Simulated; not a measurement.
## Molecular dynamics, with input and output: WH3Cl4F (part 1 of 4)

WH3Cl4F, computed with RKS PBE/def2-SVP.

It belongs to a series of runs on one base structure; here: dynamics from the highest image of the converged band. Figures and captions count atoms from 1; the log counts them from 0 in places.

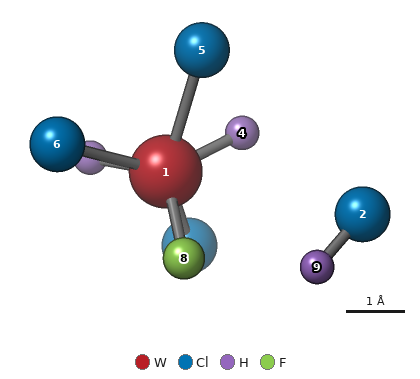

The input geometry (ball-and-stick view, seen at a tilt; atoms are numbered from 1 in the order of the input). Sticks mark near contacts. Bond lengths as drawn: Cl–H 1.30 Å, Cl–W 2.31 to 2.35 Å, F–W 1.87 Å and H–W 1.68 to 1.69 Å.

## Input
```yaml
crystal:
  periodic: [false, false, false]
  atoms:
    - { symbol: W, position_ang: [0.141523, -0.450227, -0.273977] }
    - { symbol: Cl, position_ang: [0.654613, 0.343622, 3.260575] }
    - { symbol: Cl, position_ang: [1.946715, 0.906697, -0.751639] }
    - { symbol: H, position_ang: [-0.199874, 1.097076, 0.318519] }
    - { symbol: Cl, position_ang: [-2.091006, -0.193725, 0.415503] }
    - { symbol: Cl, position_ang: [-0.788946, -2.405294, -1.198577] }
    - { symbol: H, position_ang: [0.169928, -0.280502, -1.948852] }
    - { symbol: F, position_ang: [1.265449, -1.53439, 0.754967] }
    - { symbol: H, position_ang: [1.347798, -0.717956, 2.977383] }
basis:
  gaussian: { orbitals: def2-SVP }
hamiltonian:
  xc: pbe
md:
  timestep: 0.5
  n_steps: 200
  ensemble: nve
  temperature: 100.0
  initial_velocities: maxwell_boltzmann
  seed: 8914
```

Run on 4 threads of INTEL XEON PLATINUM @ 2.10GHz (Emerald Rapids), 24 GiB of memory available, shared host.

Launched with:
```bash
dft run input.yaml --threads 4 --pin off --max-ram 5120MiB --backend cpu --events-out ev --progress --plain --runs-dir out
```

## Log
```
Engine: dft, x86_64-unknown-linux-gnu
Functional definition: PBE
  parameter kappa = 0.804
  parameter beta = 0.06672455060314922
  exchange = pbe_x(kappa = kappa, mu = beta*pi^2/3)
  correlation = pbe_c(beta = beta)
1409 factors; their error is unknown
mean field evaluation 1: about -54643.0190 eV, gradient 3.8e1 eV
mean field evaluation 2: about -54594.0835 eV, gradient 1.7e2 eV
mean field evaluation 4: about -54645.7846 eV, gradient 8.7e0 eV
mean field evaluation 8: about -54645.9752 eV, gradient 2.4e-1 eV
mean field evaluation 16: about -54645.8861 eV, gradient 2.8e-3 eV
mean field -54645.88605346 eV, -2008.1992721528 hartree, gradient 1.4e-5 eV, S^2 0.000000; 0 other end points of the search recorded, 0 dependent functions left out
the calculation of the forces begins
reference -54645.88611930 eV, -2008.1992745724 hartree; 47, 47 occupied and 86, 86 virtual orbitals, 1409 factors
md step     0: t =     0.00 fs  T =   100.0 K  F+E_penalty+E_count = -54645.88605346 eV  E_kin = 0.090482 eV  conserved = -54645.79557146 eV  (32 SCF iters)
these checks for a lower state are left out or cut short: starts, cluster_reference, orbital_swaps, neighbouring_geometries, increment
1409 factors; their error is unknown
mean field -54645.88563640 eV, -2008.1992568261 hartree, gradient 2.1e-5 eV, S^2 0.000000; 0 other end points of the search recorded, 0 dependent functions left out
the calculation of the forces begins
reference -54645.88570222 eV, -2008.1992592448 hartree; 47, 47 occupied and 86, 86 virtual orbitals, 1409 factors
md step     1: t =     0.50 fs  T =    99.5 K  F+E_penalty+E_count = -54645.88563640 eV  E_kin = 0.090070 eV  conserved = -54645.79556655 eV  (35 SCF iters)
[... from here on the SCF iterations and repeated set-up lines of each step are left out, up to the last step ...]
md step     2: t =     1.00 fs  T =    98.2 K  F+E_penalty+E_count = -54645.88445119 eV  E_kin = 0.088895 eV  conserved = -54645.79555573 eV  (35 SCF iters)
md step     3: t =     1.50 fs  T =    96.3 K  F+E_penalty+E_count = -54645.88266614 eV  E_kin = 0.087125 eV  conserved = -54645.79554113 eV  (35 SCF iters)
md step     4: t =     2.00 fs  T =    93.9 K  F+E_penalty+E_count = -54645.88051137 eV  E_kin = 0.084986 eV  conserved = -54645.79552531 eV  (35 SCF iters)
md step     5: t =     2.50 fs  T =    91.4 K  F+E_penalty+E_count = -54645.87823530 eV  E_kin = 0.082724 eV  conserved = -54645.79551110 eV  (35 SCF iters)
md step     6: t =     3.00 fs  T =    89.0 K  F+E_penalty+E_count = -54645.87606112 eV  E_kin = 0.080560 eV  conserved = -54645.79550089 eV  (35 SCF iters)
md step     7: t =     3.50 fs  T =    86.9 K  F+E_penalty+E_count = -54645.87415242 eV  E_kin = 0.078657 eV  conserved = -54645.79549555 eV  (36 SCF iters)
md step     8: t =     4.00 fs  T =    85.2 K  F+E_penalty+E_count = -54645.87259624 eV  E_kin = 0.077101 eV  conserved = -54645.79549518 eV  (34 SCF iters)
md step     9: t =     4.50 fs  T =    83.9 K  F+E_penalty+E_count = -54645.87140194 eV  E_kin = 0.075903 eV  conserved = -54645.79549890 eV  (34 SCF iters)
md step    10: t =     5.00 fs  T =    82.9 K  F+E_penalty+E_count = -54645.87051460 eV  E_kin = 0.075009 eV  conserved = -54645.79550532 eV  (34 SCF iters)
md step    11: t =     5.50 fs  T =    82.1 K  F+E_penalty+E_count = -54645.86983642 eV  E_kin = 0.074323 eV  conserved = -54645.79551299 eV  (34 SCF iters)
md step    12: t =     6.00 fs  T =    81.5 K  F+E_penalty+E_count = -54645.86924969 eV  E_kin = 0.073729 eV  conserved = -54645.79552066 eV  (34 SCF iters)
md step    13: t =     6.50 fs  T =    80.8 K  F+E_penalty+E_count = -54645.86863674 eV  E_kin = 0.073109 eV  conserved = -54645.79552740 eV  (33 SCF iters)
md step    14: t =     7.00 fs  T =    80.0 K  F+E_penalty+E_count = -54645.86789439 eV  E_kin = 0.072362 eV  conserved = -54645.79553266 eV  (34 SCF iters)
md step    15: t =     7.50 fs  T =    78.9 K  F+E_penalty+E_count = -54645.86694296 eV  E_kin = 0.071407 eV  conserved = -54645.79553594 eV  (34 SCF iters)
md step    16: t =     8.00 fs  T =    77.6 K  F+E_penalty+E_count = -54645.86573220 eV  E_kin = 0.070195 eV  conserved = -54645.79553732 eV  (34 SCF iters)
md step    17: t =     8.50 fs  T =    75.9 K  F+E_penalty+E_count = -54645.86424385 eV  E_kin = 0.068707 eV  conserved = -54645.79553667 eV  (34 SCF iters)
md step    18: t =     9.00 fs  T =    74.0 K  F+E_penalty+E_count = -54645.86249389 eV  E_kin = 0.066960 eV  conserved = -54645.79553353 eV  (33 SCF iters)
md step    19: t =     9.50 fs  T =    71.8 K  F+E_penalty+E_count = -54645.86053488 eV  E_kin = 0.065007 eV  conserved = -54645.79552806 eV  (34 SCF iters)
md step    20: t =    10.00 fs  T =    69.6 K  F+E_penalty+E_count = -54645.85845478 eV  E_kin = 0.062934 eV  conserved = -54645.79552052 eV  (34 SCF iters)
md step    21: t =    10.50 fs  T =    67.3 K  F+E_penalty+E_count = -54645.85637302 eV  E_kin = 0.060862 eV  conserved = -54645.79551149 eV  (34 SCF iters)
md step    22: t =    11.00 fs  T =    65.1 K  F+E_penalty+E_count = -54645.85443131 eV  E_kin = 0.058929 eV  conserved = -54645.79550193 eV  (33 SCF iters)
md step    23: t =    11.50 fs  T =    63.3 K  F+E_penalty+E_count = -54645.85277843 eV  E_kin = 0.057285 eV  conserved = -54645.79549315 eV  (34 SCF iters)
md step    24: t =    12.00 fs  T =    62.0 K  F+E_penalty+E_count = -54645.85155003 eV  E_kin = 0.056063 eV  conserved = -54645.79548664 eV  (35 SCF iters)
md step    25: t =    12.50 fs  T =    61.2 K  F+E_penalty+E_count = -54645.85084548 eV  E_kin = 0.055362 eV  conserved = -54645.79548380 eV  (35 SCF iters)
md step    26: t =    13.00 fs  T =    61.0 K  F+E_penalty+E_count = -54645.85070587 eV  E_kin = 0.055220 eV  conserved = -54645.79548568 eV  (35 SCF iters)
md step    27: t =    13.50 fs  T =    61.5 K  F+E_penalty+E_count = -54645.85109808 eV  E_kin = 0.055605 eV  conserved = -54645.79549263 eV  (35 SCF iters)
md step    28: t =    14.00 fs  T =    62.3 K  F+E_penalty+E_count = -54645.85190964 eV  E_kin = 0.056406 eV  conserved = -54645.79550403 eV  (35 SCF iters)
md step    29: t =    14.50 fs  T =    63.5 K  F+E_penalty+E_count = -54645.85295833 eV  E_kin = 0.057440 eV  conserved = -54645.79551836 eV  (35 SCF iters)
md step    30: t =    15.00 fs  T =    64.6 K  F+E_penalty+E_count = -54645.85401652 eV  E_kin = 0.058483 eV  conserved = -54645.79553329 eV  (35 SCF iters)
md step    31: t =    15.50 fs  T =    65.5 K  F+E_penalty+E_count = -54645.85484748 eV  E_kin = 0.059301 eV  conserved = -54645.79554618 eV  (35 SCF iters)
md step    32: t =    16.00 fs  T =    66.0 K  F+E_penalty+E_count = -54645.85524703 eV  E_kin = 0.059692 eV  conserved = -54645.79555463 eV  (35 SCF iters)
md step    33: t =    16.50 fs  T =    65.8 K  F+E_penalty+E_count = -54645.85508164 eV  E_kin = 0.059524 eV  conserved = -54645.79555716 eV  (35 SCF iters)
md step    34: t =    17.00 fs  T =    64.9 K  F+E_penalty+E_count = -54645.85431371 eV  E_kin = 0.058761 eV  conserved = -54645.79555293 eV  (35 SCF iters)
md step    35: t =    17.50 fs  T =    63.5 K  F+E_penalty+E_count = -54645.85301058 eV  E_kin = 0.057468 eV  conserved = -54645.79554306 eV  (35 SCF iters)
md step    36: t =    18.00 fs  T =    61.7 K  F+E_penalty+E_count = -54645.85133107 eV  E_kin = 0.055802 eV  conserved = -54645.79552908 eV  (35 SCF iters)
md step    37: t =    18.50 fs  T =    59.7 K  F+E_penalty+E_count = -54645.84949720 eV  E_kin = 0.053983 eV  conserved = -54645.79551374 eV  (35 SCF iters)
md step    38: t =    19.00 fs  T =    57.7 K  F+E_penalty+E_count = -54645.84775287 eV  E_kin = 0.052253 eV  conserved = -54645.79549976 eV  (34 SCF iters)
md step    39: t =    19.50 fs  T =    56.2 K  F+E_penalty+E_count = -54645.84632042 eV  E_kin = 0.050831 eV  conserved = -54645.79548958 eV  (35 SCF iters)
md step    40: t =    20.00 fs  T =    55.1 K  F+E_penalty+E_count = -54645.84536196 eV  E_kin = 0.049877 eV  conserved = -54645.79548485 eV  (35 SCF iters)
md step    41: t =    20.50 fs  T =    54.7 K  F+E_penalty+E_count = -54645.84495271 eV  E_kin = 0.049467 eV  conserved = -54645.79548612 eV  (35 SCF iters)
md step    42: t =    21.00 fs  T =    54.8 K  F+E_penalty+E_count = -54645.84507083 eV  E_kin = 0.049578 eV  conserved = -54645.79549317 eV  (35 SCF iters)
md step    43: t =    21.50 fs  T =    55.4 K  F+E_penalty+E_count = -54645.84560368 eV  E_kin = 0.050099 eV  conserved = -54645.79550449 eV  (34 SCF iters)
md step    44: t =    22.00 fs  T =    56.2 K  F+E_penalty+E_count = -54645.84637070 eV  E_kin = 0.050853 eV  conserved = -54645.79551797 eV  (33 SCF iters)
md step    45: t =    22.50 fs  T =    57.1 K  F+E_penalty+E_count = -54645.84715679 eV  E_kin = 0.051626 eV  conserved = -54645.79553122 eV  (34 SCF iters)
md step    46: t =    23.00 fs  T =    57.7 K  F+E_penalty+E_count = -54645.84775039 eV  E_kin = 0.052208 eV  conserved = -54645.79554204 eV  (34 SCF iters)
md step    47: t =    23.50 fs  T =    57.9 K  F+E_penalty+E_count = -54645.84797886 eV  E_kin = 0.052430 eV  conserved = -54645.79554872 eV  (35 SCF iters)
md step    48: t =    24.00 fs  T =    57.7 K  F+E_penalty+E_count = -54645.84773479 eV  E_kin = 0.052184 eV  conserved = -54645.79555040 eV  (34 SCF iters)
md step    49: t =    24.50 fs  T =    56.9 K  F+E_penalty+E_count = -54645.84698903 eV  E_kin = 0.051442 eV  conserved = -54645.79554738 eV  (34 SCF iters)
md step    50: t =    25.00 fs  T =    55.5 K  F+E_penalty+E_count = -54645.84578846 eV  E_kin = 0.050248 eV  conserved = -54645.79554060 eV  (34 SCF iters)
md step    51: t =    25.50 fs  T =    53.8 K  F+E_penalty+E_count = -54645.84424159 eV  E_kin = 0.048710 eV  conserved = -54645.79553137 eV  (34 SCF iters)
md step    52: t =    26.00 fs  T =    51.9 K  F+E_penalty+E_count = -54645.84249682 eV  E_kin = 0.046976 eV  conserved = -54645.79552118 eV  (34 SCF iters)
md step    53: t =    26.50 fs  T =    50.0 K  F+E_penalty+E_count = -54645.84071820 eV  E_kin = 0.045207 eV  conserved = -54645.79551139 eV  (34 SCF iters)
md step    54: t =    27.00 fs  T =    48.1 K  F+E_penalty+E_count = -54645.83906367 eV  E_kin = 0.043561 eV  conserved = -54645.79550298 eV  (34 SCF iters)
md step    55: t =    27.50 fs  T =    46.6 K  F+E_penalty+E_count = -54645.83766835 eV  E_kin = 0.042172 eV  conserved = -54645.79549682 eV  (35 SCF iters)
md step    56: t =    28.00 fs  T =    45.5 K  F+E_penalty+E_count = -54645.83663234 eV  E_kin = 0.041139 eV  conserved = -54645.79549333 eV  (35 SCF iters)
md step    57: t =    28.50 fs  T =    44.8 K  F+E_penalty+E_count = -54645.83601326 eV  E_kin = 0.040521 eV  conserved = -54645.79549275 eV  (35 SCF iters)
md step    58: t =    29.00 fs  T =    44.6 K  F+E_penalty+E_count = -54645.83582206 eV  E_kin = 0.040327 eV  conserved = -54645.79549516 eV  (32 SCF iters)
md step    59: t =    29.50 fs  T =    44.8 K  F+E_penalty+E_count = -54645.83602219 eV  E_kin = 0.040522 eV  conserved = -54645.79550034 eV  (35 SCF iters)
md step    60: t =    30.00 fs  T =    45.3 K  F+E_penalty+E_count = -54645.83653295 eV  E_kin = 0.041025 eV  conserved = -54645.79550777 eV  (35 SCF iters)
md step    61: t =    30.50 fs  T =    46.1 K  F+E_penalty+E_count = -54645.83723760 eV  E_kin = 0.041721 eV  conserved = -54645.79551662 eV  (34 SCF iters)
md step    62: t =    31.00 fs  T =    46.9 K  F+E_penalty+E_count = -54645.83799633 eV  E_kin = 0.042471 eV  conserved = -54645.79552581 eV  (35 SCF iters)
md step    63: t =    31.50 fs  T =    47.7 K  F+E_penalty+E_count = -54645.83866298 eV  E_kin = 0.043129 eV  conserved = -54645.79553416 eV  (35 SCF iters)
md step    64: t =    32.00 fs  T =    48.1 K  F+E_penalty+E_count = -54645.83910377 eV  E_kin = 0.043563 eV  conserved = -54645.79554050 eV  (34 SCF iters)
md step    65: t =    32.50 fs  T =    48.3 K  F+E_penalty+E_count = -54645.83921596 eV  E_kin = 0.043672 eV  conserved = -54645.79554383 eV  (34 SCF iters)
md step    66: t =    33.00 fs  T =    48.0 K  F+E_penalty+E_count = -54645.83894391 eV  E_kin = 0.043400 eV  conserved = -54645.79554344 eV  (34 SCF iters)
md step    67: t =    33.50 fs  T =    47.2 K  F+E_penalty+E_count = -54645.83829082 eV  E_kin = 0.042752 eV  conserved = -54645.79553903 eV  (35 SCF iters)
md step    68: t =    34.00 fs  T =    46.2 K  F+E_penalty+E_count = -54645.83732402 eV  E_kin = 0.041793 eV  conserved = -54645.79553093 eV  (35 SCF iters)
md step    69: t =    34.50 fs  T =    44.9 K  F+E_penalty+E_count = -54645.83617142 eV  E_kin = 0.040652 eV  conserved = -54645.79551967 eV  (35 SCF iters)
md step    70: t =    35.00 fs  T =    43.7 K  F+E_penalty+E_count = -54645.83500962 eV  E_kin = 0.039503 eV  conserved = -54645.79550683 eV  (35 SCF iters)
md step    71: t =    35.50 fs  T =    42.6 K  F+E_penalty+E_count = -54645.83404073 eV  E_kin = 0.038546 eV  conserved = -54645.79549429 eV  (35 SCF iters)
md step    72: t =    36.00 fs  T =    42.0 K  F+E_penalty+E_count = -54645.83346197 eV  E_kin = 0.037978 eV  conserved = -54645.79548425 eV  (35 SCF iters)
md step    73: t =    36.50 fs  T =    41.9 K  F+E_penalty+E_count = -54645.83343111 eV  E_kin = 0.037952 eV  conserved = -54645.79547875 eV  (35 SCF iters)
md step    74: t =    37.00 fs  T =    42.6 K  F+E_penalty+E_count = -54645.83403461 eV  E_kin = 0.038556 eV  conserved = -54645.79547910 eV  (35 SCF iters)
md step    75: t =    37.50 fs  T =    44.0 K  F+E_penalty+E_count = -54645.83526632 eV  E_kin = 0.039781 eV  conserved = -54645.79548564 eV  (34 SCF iters)
md step    76: t =    38.00 fs  T =    45.9 K  F+E_penalty+E_count = -54645.83702228 eV  E_kin = 0.041525 eV  conserved = -54645.79549732 eV  (34 SCF iters)
md step    77: t =    38.50 fs  T =    48.2 K  F+E_penalty+E_count = -54645.83911572 eV  E_kin = 0.043603 eV  conserved = -54645.79551250 eV  (32 SCF iters)
md step    78: t =    39.00 fs  T =    50.6 K  F+E_penalty+E_count = -54645.84130771 eV  E_kin = 0.045779 eV  conserved = -54645.79552828 eV  (34 SCF iters)
md step    79: t =    39.50 fs  T =    52.8 K  F+E_penalty+E_count = -54645.84335021 eV  E_kin = 0.047808 eV  conserved = -54645.79554173 eV  (34 SCF iters)
md step    80: t =    40.00 fs  T =    54.7 K  F+E_penalty+E_count = -54645.84503097 eV  E_kin = 0.049480 eV  conserved = -54645.79555078 eV  (35 SCF iters)
md step    81: t =    40.50 fs  T =    56.0 K  F+E_penalty+E_count = -54645.84620966 eV  E_kin = 0.050656 eV  conserved = -54645.79555384 eV  (34 SCF iters)
md step    82: t =    41.00 fs  T =    56.7 K  F+E_penalty+E_count = -54645.84684118 eV  E_kin = 0.051291 eV  conserved = -54645.79555061 eV  (35 SCF iters)
md step    83: t =    41.50 fs  T =    56.8 K  F+E_penalty+E_count = -54645.84698031 eV  E_kin = 0.051438 eV  conserved = -54645.79554189 eV  (36 SCF iters)
md step    84: t =    42.00 fs  T =    56.6 K  F+E_penalty+E_count = -54645.84676844 eV  E_kin = 0.051239 eV  conserved = -54645.79552946 eV  (35 SCF iters)
md step    85: t =    42.50 fs  T =    56.2 K  F+E_penalty+E_count = -54645.84640532 eV  E_kin = 0.050890 eV  conserved = -54645.79551567 eV  (36 SCF iters)
md step    86: t =    43.00 fs  T =    55.9 K  F+E_penalty+E_count = -54645.84611124 eV  E_kin = 0.050608 eV  conserved = -54645.79550311 eV  (35 SCF iters)
md step    87: t =    43.50 fs  T =    55.9 K  F+E_penalty+E_count = -54645.84608618 eV  E_kin = 0.050592 eV  conserved = -54645.79549408 eV  (35 SCF iters)
md step    88: t =    44.00 fs  T =    56.3 K  F+E_penalty+E_count = -54645.84647331 eV  E_kin = 0.050983 eV  conserved = -54645.79549020 eV  (34 SCF iters)
md step    89: t =    44.50 fs  T =    57.3 K  F+E_penalty+E_count = -54645.84733365 eV  E_kin = 0.051842 eV  conserved = -54645.79549211 eV  (34 SCF iters)
md step    90: t =    45.00 fs  T =    58.7 K  F+E_penalty+E_count = -54645.84863660 eV  E_kin = 0.053137 eV  conserved = -54645.79549930 eV  (33 SCF iters)
md step    91: t =    45.50 fs  T =    60.5 K  F+E_penalty+E_count = -54645.85026792 eV  E_kin = 0.054758 eV  conserved = -54645.79551011 eV  (34 SCF iters)
md step    92: t =    46.00 fs  T =    62.5 K  F+E_penalty+E_count = -54645.85205406 eV  E_kin = 0.056531 eV  conserved = -54645.79552274 eV  (34 SCF iters)
md step    93: t =    46.50 fs  T =    64.4 K  F+E_penalty+E_count = -54645.85379444 eV  E_kin = 0.058260 eV  conserved = -54645.79553482 eV  (35 SCF iters)
md step    94: t =    47.00 fs  T =    66.0 K  F+E_penalty+E_count = -54645.85529671 eV  E_kin = 0.059752 eV  conserved = -54645.79554454 eV  (35 SCF iters)
md step    95: t =    47.50 fs  T =    67.3 K  F+E_penalty+E_count = -54645.85640487 eV  E_kin = 0.060854 eV  conserved = -54645.79555084 eV  (35 SCF iters)
md step    96: t =    48.00 fs  T =    67.9 K  F+E_penalty+E_count = -54645.85701603 eV  E_kin = 0.061463 eV  conserved = -54645.79555349 eV  (32 SCF iters)
md step    97: t =    48.50 fs  T =    68.0 K  F+E_penalty+E_count = -54645.85708453 eV  E_kin = 0.061532 eV  conserved = -54645.79555287 eV  (35 SCF iters)
md step    98: t =    49.00 fs  T =    67.5 K  F+E_penalty+E_count = -54645.85661652 eV  E_kin = 0.061067 eV  conserved = -54645.79554965 eV  (35 SCF iters)
md step    99: t =    49.50 fs  T =    66.4 K  F+E_penalty+E_count = -54645.85565994 eV  E_kin = 0.060115 eV  conserved = -54645.79554446 eV  (34 SCF iters)
md step   100: t =    50.00 fs  T =    64.9 K  F+E_penalty+E_count = -54645.85429511 eV  E_kin = 0.058757 eV  conserved = -54645.79553790 eV  (35 SCF iters)
md step   101: t =    50.50 fs  T =    63.1 K  F+E_penalty+E_count = -54645.85262697 eV  E_kin = 0.057097 eV  conserved = -54645.79552998 eV  (35 SCF iters)
md step   102: t =    51.00 fs  T =    61.1 K  F+E_penalty+E_count = -54645.85078079 eV  E_kin = 0.055260 eV  conserved = -54645.79552119 eV  (34 SCF iters)
md step   103: t =    51.50 fs  T =    59.0 K  F+E_penalty+E_count = -54645.84889582 eV  E_kin = 0.053384 eV  conserved = -54645.79551213 eV  (33 SCF iters)
md step   104: t =    52.00 fs  T =    57.0 K  F+E_penalty+E_count = -54645.84711596 eV  E_kin = 0.051612 eV  conserved = -54645.79550367 eV  (34 SCF iters)
md step   105: t =    52.50 fs  T =    55.3 K  F+E_penalty+E_count = -54645.84557546 eV  E_kin = 0.050079 eV  conserved = -54645.79549668 eV  (34 SCF iters)
md step   106: t =    53.00 fs  T =    54.0 K  F+E_penalty+E_count = -54645.84438210 eV  E_kin = 0.048889 eV  conserved = -54645.79549279 eV  (34 SCF iters)
```

The PBE/def2-SVP dynamics run behind this (9 atoms in its input) took 4.5 min of wall time on 4 threads of Intel Xeon Platinum 8581C (Emerald Rapids). The machine was shared, so the time is rough. The program was a development build.
